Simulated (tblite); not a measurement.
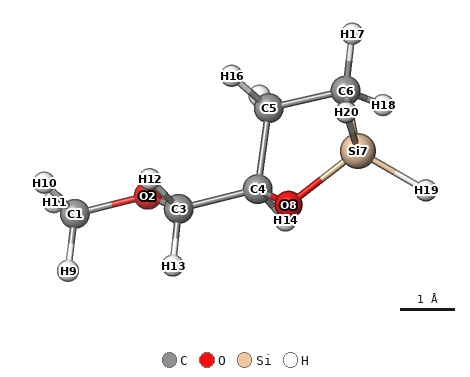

Fig. 1: The structure as given in the input (ball-and-stick view, seen at a tilt; atoms are numbered from 1 in the order of the input).

## Geometry relaxation of C5H12O2Si

C5H12O2Si, computed with GFN2-xTB geometry optimisation, gas phase (tblite 0.8.0).

It belongs to a series of runs on one base structure; here: C replaced by Si.

Log
```
step      E/eV     max force
  0    -727.20628    1.310
  1    -727.27232    0.773
  2    -727.30299    0.353
  3    -727.31413    0.253
  4    -727.32208    0.195
  5    -727.32753    0.192
  6    -727.33525    0.271
  7    -727.34198    0.221
  8    -727.34620    0.126
  9    -727.34827    0.113
 10    -727.35005    0.096
 11    -727.35228    0.149
 12    -727.35428    0.133
 13    -727.35526    0.054
 14    -727.35560    0.049
 15    -727.35582    0.038
 16    -727.35607    0.048
 17    -727.35630    0.035
 18    -727.35649    0.037
 19    -727.35671    0.040
 20    -727.35700    0.050
 21    -727.35733    0.045
 22    -727.35760    0.031
 23    -727.35778    0.032
 24    -727.35796    0.038
 25    -727.35822    0.049
 26    -727.35852    0.039
 27    -727.35877    0.032
 28    -727.35894    0.027
 29    -727.35907    0.039
 30    -727.35921    0.037
 31    -727.35934    0.026
 32    -727.35945    0.022
 33    -727.35953    0.025
 34    -727.35962    0.031
 35    -727.35970    0.022
 36    -727.35976    0.014
 37    -727.35981    0.017
 38    -727.35986    0.019
 39    -727.35992    0.019
 40    -727.35997    0.015
 41    -727.36002    0.023
 42    -727.36007    0.026
 43    -727.36014    0.025
 44    -727.36024    0.024
 45    -727.36035    0.024
 46    -727.36045    0.027
 47    -727.36054    0.025
 48    -727.36062    0.022
 49    -727.36071    0.022
 50    -727.36078    0.018
 51    -727.36083    0.014
 52    -727.36087    0.012
 53    -727.36090    0.010
 54    -727.36092    0.012
 55    -727.36094    0.012
 56    -727.36097    0.011
 57    -727.36099    0.011
 58    -727.36101    0.010
```

Trajectory as extended XYZ (Å, eV, eV/Å), 11 of the 59 frames kept, from step=0 to step=58
```
20
Properties=species:S:1:pos:R:3:forces:R:3 step=0 energy=-727.20628
C    -3.3696   -0.3370   -0.0488   -0.0790   0.4160   0.1550
O    -2.1112    0.3053   -0.0552    0.2930  -0.4980  -0.0920
C    -1.1014   -0.5243   -0.6509   -0.5170   0.4810   0.0470
C     0.2401    0.2061   -0.6505    0.5590  -0.6470   0.8430
C     0.7217    0.5191    0.8026    0.0150   0.2510  -0.2380
C     2.2158    0.8567    0.7003   -0.0620  -0.1310   0.3220
Si    2.7696   -0.2875   -0.6923   -0.2160  -0.7510  -0.5270
O     1.2405   -0.6242   -1.2909    0.1850   0.9230   0.9110
H    -3.7019   -0.5328   -1.0720   -0.0300  -0.1500  -0.0560
H    -3.3454   -1.2692    0.5257    0.0670  -0.0620  -0.0810
H    -4.1015    0.3347    0.4263    0.4110  -0.0720  -0.1320
H    -1.0381   -1.4794   -0.1189    0.1500  -0.0110   0.1520
H    -1.4000   -0.7439   -1.6796    0.0370  -0.0610  -0.2460
H     0.1547    1.1368   -1.2097   -0.0450   0.0780  -0.0760
H     0.1503    1.3489    1.2486    0.0470  -0.3170  -0.3120
H     0.5899   -0.3606    1.4493   -0.0290   0.1430  -0.3620
H     2.7406    0.6815    1.6514   -0.2770   0.2290  -0.3130
H     2.3574    1.8961    0.4055   -0.0480   0.0240   0.1920
H     3.5931    0.4159   -1.6933   -0.1920  -0.1970   0.1160
H     3.3901   -1.5315   -0.1592   -0.2690   0.3530  -0.3020
20
Properties=species:S:1:pos:R:3:forces:R:3 step=6 energy=-727.33525
C    -3.3573   -0.3332   -0.0526   -0.0020   0.0410   0.0290
O    -2.0944    0.2855   -0.0520    0.0410  -0.0540  -0.0710
C    -1.1020   -0.5234   -0.6489   -0.0610   0.0530   0.0540
C     0.2398    0.2077   -0.6097    0.1870  -0.1200  -0.0660
C     0.7270    0.5304    0.8021   -0.1110   0.0160  -0.0070
C     2.2166    0.8538    0.6974   -0.1420   0.1030   0.2060
Si    2.7581   -0.3026   -0.6985   -0.0760  -0.1300  -0.0460
O     1.2331   -0.5868   -1.2345    0.0530  -0.0540  -0.0570
H    -3.7012   -0.5487   -1.0718    0.0300   0.0230  -0.0180
H    -3.3379   -1.2732    0.5112    0.0060  -0.0260   0.0250
H    -4.0527    0.3577    0.4234    0.0750   0.0010  -0.0190
H    -1.0208   -1.4766   -0.1077    0.0570  -0.0640   0.0020
H    -1.3768   -0.7428   -1.6937    0.0900  -0.0160   0.0410
H     0.1453    1.1294   -1.1881   -0.0720   0.1750  -0.0370
H     0.1348    1.3418    1.2189   -0.0130   0.0300   0.0700
H     0.5858   -0.3609    1.4147    0.0010  -0.0020   0.0490
H     2.7166    0.7043    1.6486    0.0160  -0.0030   0.0760
H     2.3523    1.8975    0.4275    0.0100   0.1130  -0.0380
H     3.5668    0.3842   -1.6971   -0.0170  -0.0170  -0.1070
H     3.3618   -1.5334   -0.2005   -0.0710  -0.0680  -0.0860
20
Properties=species:S:1:pos:R:3:forces:R:3 step=12 energy=-727.35428
C    -3.3430   -0.3335   -0.0542    0.0130   0.0090  -0.0060
O    -2.0776    0.2765   -0.0609    0.0180  -0.0070   0.0170
C    -1.0854   -0.5312   -0.6465   -0.0020  -0.0320  -0.0220
C     0.2477    0.2123   -0.6124   -0.0800   0.0340   0.0270
C     0.7143    0.5386    0.8059    0.0410  -0.0020   0.0360
C     2.2034    0.8677    0.7156    0.0660  -0.0290  -0.0510
Si    2.7492   -0.3067   -0.6914    0.0120   0.1110   0.0730
O     1.2326   -0.5813   -1.2369   -0.0420   0.0360  -0.0300
H    -3.6898   -0.5436   -1.0737    0.0040  -0.0050  -0.0030
H    -3.3331   -1.2731    0.5131    0.0150   0.0160  -0.0070
H    -4.0209    0.3711    0.4220   -0.0190   0.0050   0.0070
H    -0.9934   -1.4866   -0.1061    0.0300   0.0160   0.0100
H    -1.3414   -0.7572   -1.6923   -0.0080  -0.0380  -0.0220
H     0.1314    1.1453   -1.1807    0.0180  -0.0230  -0.0080
H     0.1147    1.3422    1.2297   -0.0030   0.0290  -0.0190
H     0.5779   -0.3523    1.4206   -0.0130  -0.0300   0.0180
H     2.7017    0.7191    1.6716   -0.0330   0.0180  -0.0320
H     2.3447    1.9135    0.4350   -0.0110  -0.0600   0.0130
H     3.5383    0.3574   -1.7241    0.0100   0.0130  -0.0110
H     3.3237   -1.5675   -0.2458   -0.0150  -0.0610   0.0100
20
Properties=species:S:1:pos:R:3:forces:R:3 step=17 energy=-727.35630
C    -3.3409   -0.3315   -0.0546    0.0010  -0.0090  -0.0010
O    -2.0737    0.2736   -0.0607   -0.0020   0.0050  -0.0120
C    -1.0838   -0.5352   -0.6482    0.0170   0.0030   0.0100
C     0.2444    0.2155   -0.6106    0.0170   0.0000  -0.0130
C     0.7135    0.5382    0.8096   -0.0040   0.0020  -0.0210
C     2.2035    0.8657    0.7164   -0.0050  -0.0070   0.0040
Si    2.7498   -0.3025   -0.6884    0.0000  -0.0240  -0.0260
O     1.2323   -0.5702   -1.2404    0.0110   0.0060  -0.0100
H    -3.6868   -0.5426   -1.0742   -0.0020   0.0010  -0.0010
H    -3.3298   -1.2703    0.5128   -0.0050  -0.0090   0.0030
H    -4.0201    0.3724    0.4221    0.0060   0.0010  -0.0060
H    -0.9834   -1.4870   -0.1034    0.0030   0.0000   0.0060
H    -1.3388   -0.7676   -1.6943   -0.0050  -0.0070   0.0250
H     0.1302    1.1468   -1.1810   -0.0210   0.0110   0.0230
H     0.1157    1.3465    1.2288    0.0130  -0.0070   0.0010
H     0.5748   -0.3537    1.4250   -0.0110   0.0220  -0.0120
H     2.6978    0.7227    1.6732    0.0100  -0.0070   0.0150
H     2.3427    1.9098    0.4354   -0.0050   0.0010  -0.0080
H     3.5366    0.3571   -1.7277    0.0080   0.0040   0.0260
H     3.3110   -1.5769   -0.2513   -0.0250   0.0140  -0.0020
20
Properties=species:S:1:pos:R:3:forces:R:3 step=23 energy=-727.35778
C    -3.3381   -0.3330   -0.0563   -0.0030  -0.0010  -0.0020
O    -2.0708    0.2717   -0.0637   -0.0030  -0.0080   0.0140
C    -1.0786   -0.5393   -0.6442   -0.0090   0.0000   0.0030
C     0.2442    0.2202   -0.6139   -0.0070   0.0090   0.0010
C     0.7147    0.5384    0.8065   -0.0090   0.0040   0.0060
C     2.2054    0.8592    0.7173   -0.0110   0.0140  -0.0020
Si    2.7484   -0.3029   -0.6923   -0.0050  -0.0150  -0.0020
O     1.2330   -0.5534   -1.2557   -0.0050   0.0250  -0.0100
H    -3.6854   -0.5438   -1.0754    0.0040  -0.0070  -0.0020
H    -3.3284   -1.2713    0.5124   -0.0050   0.0040   0.0000
H    -4.0155    0.3741    0.4187    0.0010  -0.0080   0.0010
H    -0.9705   -1.4862   -0.0923   -0.0100   0.0050   0.0220
H    -1.3393   -0.7842   -1.6851    0.0190   0.0000  -0.0120
H     0.1161    1.1569   -1.1714   -0.0080   0.0030  -0.0250
H     0.1246    1.3525    1.2244   -0.0140  -0.0010   0.0060
H     0.5650   -0.3498    1.4229    0.0070  -0.0080   0.0050
H     2.6975    0.7212    1.6767    0.0030  -0.0140  -0.0150
H     2.3405    1.9022    0.4312    0.0260   0.0180   0.0060
H     3.5468    0.3632   -1.7171    0.0180  -0.0060   0.0090
H     3.2853   -1.5853   -0.2543    0.0110  -0.0160  -0.0030
20
Properties=species:S:1:pos:R:3:forces:R:3 step=29 energy=-727.35907
C    -3.3375   -0.3361   -0.0580   -0.0040   0.0000   0.0030
O    -2.0702    0.2680   -0.0628   -0.0080   0.0090  -0.0090
C    -1.0752   -0.5427   -0.6384   -0.0080   0.0030   0.0020
C     0.2404    0.2296   -0.6172   -0.0060   0.0030   0.0040
C     0.7134    0.5429    0.8037    0.0190   0.0130   0.0030
C     2.2053    0.8580    0.7149    0.0180  -0.0030   0.0010
Si    2.7452   -0.3070   -0.6952    0.0000   0.0310   0.0230
O     1.2316   -0.5278   -1.2741   -0.0050  -0.0080   0.0020
H    -3.6823   -0.5480   -1.0779   -0.0010  -0.0040   0.0040
H    -3.3308   -1.2732    0.5125    0.0000  -0.0040  -0.0010
H    -4.0132    0.3727    0.4159   -0.0160  -0.0060  -0.0060
H    -0.9640   -1.4819   -0.0738    0.0120   0.0000  -0.0090
H    -1.3313   -0.7985   -1.6780   -0.0080  -0.0050   0.0040
H     0.0973    1.1662   -1.1720   -0.0100   0.0000   0.0030
H     0.1246    1.3565    1.2246   -0.0030   0.0060  -0.0010
H     0.5611   -0.3460    1.4199    0.0150   0.0040  -0.0150
H     2.6985    0.7122    1.6725   -0.0060  -0.0050  -0.0010
H     2.3505    1.9016    0.4321    0.0020  -0.0170   0.0100
H     3.5650    0.3624   -1.7003    0.0130  -0.0200  -0.0090
H     3.2666   -1.5981   -0.2599   -0.0040   0.0030  -0.0080
20
Properties=species:S:1:pos:R:3:forces:R:3 step=35 energy=-727.35970
C    -3.3396   -0.3385   -0.0589   -0.0070  -0.0070  -0.0030
O    -2.0736    0.2683   -0.0640   -0.0010  -0.0070  -0.0020
C    -1.0756   -0.5423   -0.6352    0.0120   0.0020  -0.0010
C     0.2376    0.2357   -0.6181    0.0070   0.0020  -0.0060
C     0.7157    0.5484    0.8019   -0.0100  -0.0050  -0.0040
C     2.2086    0.8586    0.7160   -0.0050  -0.0030  -0.0050
Si    2.7441   -0.3045   -0.6951    0.0050  -0.0150  -0.0160
O     1.2303   -0.5167   -1.2789    0.0070   0.0060   0.0020
H    -3.6826   -0.5528   -1.0785   -0.0030  -0.0070  -0.0080
H    -3.3318   -1.2749    0.5125    0.0040  -0.0060   0.0040
H    -4.0194    0.3682    0.4123   -0.0060   0.0020   0.0000
H    -0.9583   -1.4789   -0.0672   -0.0050   0.0080   0.0010
H    -1.3309   -0.8057   -1.6733   -0.0040   0.0090   0.0100
H     0.0852    1.1712   -1.1724    0.0080   0.0030   0.0050
H     0.1254    1.3602    1.2247    0.0120   0.0050   0.0060
H     0.5656   -0.3432    1.4138   -0.0060   0.0010   0.0080
H     2.6988    0.7049    1.6736    0.0000   0.0060   0.0030
H     2.3595    1.9014    0.4366    0.0070   0.0090   0.0110
H     3.5792    0.3526   -1.6961   -0.0080  -0.0080  -0.0060
H     3.2567   -1.6015   -0.2653   -0.0080   0.0040   0.0030
20
Properties=species:S:1:pos:R:3:forces:R:3 step=41 energy=-727.36002
C    -3.3418   -0.3430   -0.0611    0.0070   0.0000   0.0010
O    -2.0770    0.2674   -0.0649    0.0000   0.0080   0.0010
C    -1.0747   -0.5404   -0.6331   -0.0060   0.0050   0.0000
C     0.2372    0.2408   -0.6187   -0.0040   0.0040   0.0040
C     0.7172    0.5512    0.8011    0.0000   0.0030   0.0010
C     2.2110    0.8582    0.7156    0.0010   0.0010   0.0090
Si    2.7440   -0.3048   -0.6974   -0.0060  -0.0040  -0.0020
O     1.2301   -0.5079   -1.2837   -0.0070   0.0050   0.0040
H    -3.6837   -0.5601   -1.0809    0.0080  -0.0070   0.0060
H    -3.3313   -1.2779    0.5131   -0.0040  -0.0010  -0.0040
H    -4.0235    0.3639    0.4080    0.0000  -0.0100  -0.0050
H    -0.9553   -1.4746   -0.0618    0.0010   0.0010  -0.0010
H    -1.3316   -0.8072   -1.6694    0.0100   0.0000  -0.0080
H     0.0825    1.1772   -1.1705    0.0010   0.0030   0.0010
H     0.1317    1.3649    1.2267    0.0000   0.0020  -0.0030
H     0.5647   -0.3402    1.4131    0.0010   0.0060   0.0010
H     2.6977    0.7023    1.6744    0.0150  -0.0160   0.0060
H     2.3666    1.9026    0.4438   -0.0050  -0.0010  -0.0150
H     3.5840    0.3433   -1.6996   -0.0090   0.0000  -0.0040
H     3.2468   -1.6051   -0.2664   -0.0010  -0.0010   0.0070
20
Properties=species:S:1:pos:R:3:forces:R:3 step=46 energy=-727.36045
C    -3.3427   -0.3504   -0.0632   -0.0050  -0.0030  -0.0080
O    -2.0826    0.2694   -0.0663    0.0030  -0.0120   0.0010
C    -1.0749   -0.5341   -0.6306    0.0120   0.0010  -0.0020
C     0.2355    0.2503   -0.6169    0.0040   0.0080   0.0020
C     0.7200    0.5572    0.8023    0.0040   0.0020   0.0080
C     2.2156    0.8562    0.7172    0.0030  -0.0080  -0.0120
Si    2.7406   -0.3069   -0.6995   -0.0040  -0.0020   0.0020
O     1.2262   -0.4950   -1.2887   -0.0050  -0.0140   0.0070
H    -3.6795   -0.5751   -1.0826    0.0010   0.0040  -0.0170
H    -3.3313   -1.2845    0.5123    0.0210   0.0100   0.0140
H    -4.0306    0.3537    0.4000   -0.0100  -0.0040   0.0020
H    -0.9527   -1.4662   -0.0563    0.0020   0.0020  -0.0080
H    -1.3266   -0.8054   -1.6675    0.0020   0.0070   0.0040
H     0.0809    1.1876   -1.1667   -0.0180   0.0090   0.0040
H     0.1405    1.3745    1.2288   -0.0070   0.0030   0.0010
H     0.5630   -0.3332    1.4142   -0.0040  -0.0030   0.0080
H     2.7040    0.6912    1.6745   -0.0040   0.0090  -0.0150
H     2.3740    1.9008    0.4471    0.0120  -0.0120   0.0020
H     3.5822    0.3302   -1.7074   -0.0060   0.0010   0.0080
H     3.2333   -1.6095   -0.2621   -0.0020   0.0020   0.0000
20
Properties=species:S:1:pos:R:3:forces:R:3 step=52 energy=-727.36087
C    -3.3439   -0.3586   -0.0676    0.0030   0.0020   0.0040
O    -2.0883    0.2706   -0.0675    0.0040   0.0020  -0.0050
C    -1.0743   -0.5274   -0.6278    0.0020  -0.0020  -0.0020
C     0.2331    0.2610   -0.6138   -0.0020  -0.0040   0.0010
C     0.7226    0.5639    0.8048   -0.0050   0.0000  -0.0020
C     2.2201    0.8526    0.7162    0.0000   0.0030   0.0010
Si    2.7352   -0.3109   -0.7019   -0.0020  -0.0100  -0.0070
O     1.2196   -0.4847   -1.2915    0.0000   0.0060   0.0020
H    -3.6743   -0.5895   -1.0881    0.0040  -0.0060   0.0060
H    -3.3244   -1.2882    0.5149    0.0030  -0.0060  -0.0060
H    -4.0400    0.3408    0.3907   -0.0060   0.0030  -0.0030
H    -0.9480   -1.4586   -0.0529   -0.0040   0.0000  -0.0040
H    -1.3204   -0.8009   -1.6654   -0.0070   0.0050   0.0030
H     0.0732    1.2000   -1.1603    0.0030  -0.0080   0.0050
H     0.1480    1.3847    1.2315    0.0040   0.0030   0.0050
H     0.5604   -0.3255    1.4171    0.0010   0.0030   0.0020
H     2.7104    0.6824    1.6709    0.0000   0.0020   0.0100
H     2.3870    1.8960    0.4492    0.0030   0.0080  -0.0090
H     3.5796    0.3179   -1.7119    0.0010   0.0020   0.0060
H     3.2192   -1.6147   -0.2581   -0.0020  -0.0040  -0.0070
20
Properties=species:S:1:pos:R:3:forces:R:3 step=58 energy=-727.36101
C    -3.3433   -0.3612   -0.0684    0.0010  -0.0040  -0.0020
O    -2.0896    0.2717   -0.0684   -0.0060   0.0040   0.0060
C    -1.0742   -0.5254   -0.6270   -0.0080   0.0040   0.0030
C     0.2321    0.2641   -0.6120   -0.0030   0.0000  -0.0030
C     0.7236    0.5669    0.8061   -0.0030  -0.0020  -0.0050
C     2.2220    0.8519    0.7159   -0.0040  -0.0020   0.0040
Si    2.7328   -0.3138   -0.7024    0.0050   0.0020   0.0040
O     1.2173   -0.4797   -1.2932    0.0020   0.0000   0.0040
H    -3.6707   -0.5968   -1.0888    0.0010   0.0000  -0.0040
H    -3.3202   -1.2905    0.5143   -0.0050   0.0020   0.0070
H    -4.0438    0.3367    0.3860    0.0070  -0.0070   0.0000
H    -0.9480   -1.4568   -0.0525   -0.0030  -0.0010   0.0000
H    -1.3208   -0.7985   -1.6646    0.0040   0.0010  -0.0020
H     0.0702    1.2032   -1.1569    0.0030   0.0040  -0.0030
H     0.1520    1.3896    1.2339    0.0040  -0.0020  -0.0040
H     0.5597   -0.3215    1.4195    0.0040   0.0040   0.0010
H     2.7109    0.6815    1.6714    0.0040   0.0040   0.0010
H     2.3925    1.8946    0.4468   -0.0040  -0.0040  -0.0010
H     3.5798    0.3148   -1.7101    0.0040   0.0010   0.0010
H     3.2124   -1.6200   -0.2612   -0.0020  -0.0050  -0.0050
```

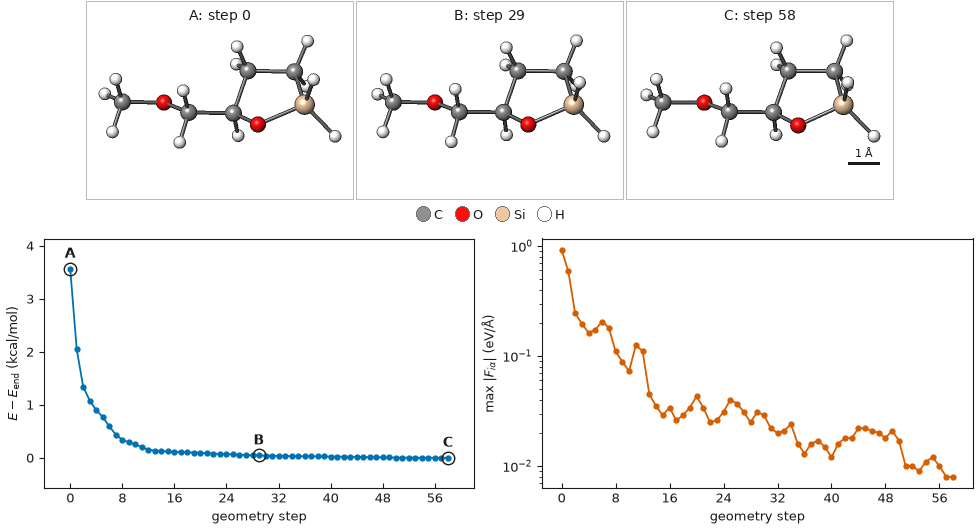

Fig. 2: Frames of the relaxation (ball-and-stick view, seen at a tilt) above the curves, on which the letters mark them (steps are counted from 0).

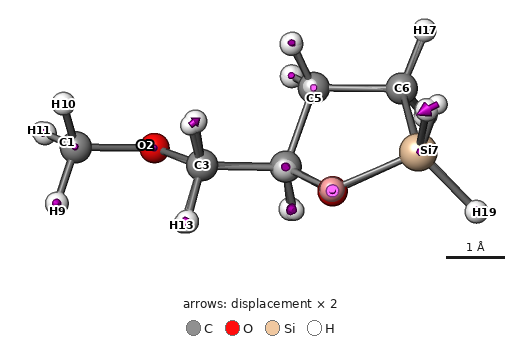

Fig. 3: Start (faint) and end (solid) with the displacements as pink arrows, magnified 2 times (ball-and-stick view, seen at a tilt). The two geometries are laid on each other by the best rigid fit. The atom that moves furthest after the best rigid fit is H20 (0.22 Å). By element the largest moves are H 0.22 Å, O 0.15 Å, C 0.07 Å, Si 0.05 Å. Among the contacts that change: Si7–O8 1.676 → 1.635 Å, C4–O8 1.449 → 1.410 Å, C4–C5 1.563 → 1.531 Å, O2–C3 1.436 → 1.407 Å. Among the angles that change: C4–O8–Si7 110.9° → 114.8°, C6–Si7–H20 111.4° → 114.2°, O2–C3–H13 108.3° → 110.7°. The energy falls by 3.57 kcal/mol in 58 geometry steps. The largest force component goes from 0.92 to 0.008 eV/Å. (Atoms are counted from 1 in the order of the input.)

This output came from the following input.

Input file
```
{"job": {"kind": "relax", "xc": "GFN2-xTB", "basis": "xTB"}, "charge": 0, "multiplicity": 1}
C     -3.369600    -0.337000    -0.048800
O     -2.111200     0.305300    -0.055200
C     -1.101400    -0.524300    -0.650900
C      0.240100     0.206100    -0.650500
C      0.721700     0.519100     0.802600
C      2.215800     0.856700     0.700300
Si     2.769600    -0.287500    -0.692300
O      1.240500    -0.624200    -1.290900
H     -3.701900    -0.532800    -1.072000
H     -3.345400    -1.269200     0.525700
H     -4.101500     0.334700     0.426300
H     -1.038100    -1.479400    -0.118900
H     -1.400000    -0.743900    -1.679600
H      0.154700     1.136800    -1.209700
H      0.150300     1.348900     1.248600
H      0.589900    -0.360600     1.449300
H      2.740600     0.681500     1.651400
H      2.357400     1.896100     0.405500
H      3.593100     0.415900    -1.693300
H      3.390100    -1.531500    -0.159200
```

The first line tells a small driver script what to run in tblite; the rest is the geometry in Å.

Run as:
```bash
OMP_NUM_THREADS=1 python <driver script> task.json out
```

Results in brief

```csv
quantity,value
outcome,converged
total energy,−727.3610 eV
hardware,"1 CPU thread, shared host"
wall time,0.69 s
peak memory,0.18 GiB
```

Hardware used: one thread of Arm Neoverse N1. The machine was shared with other jobs.
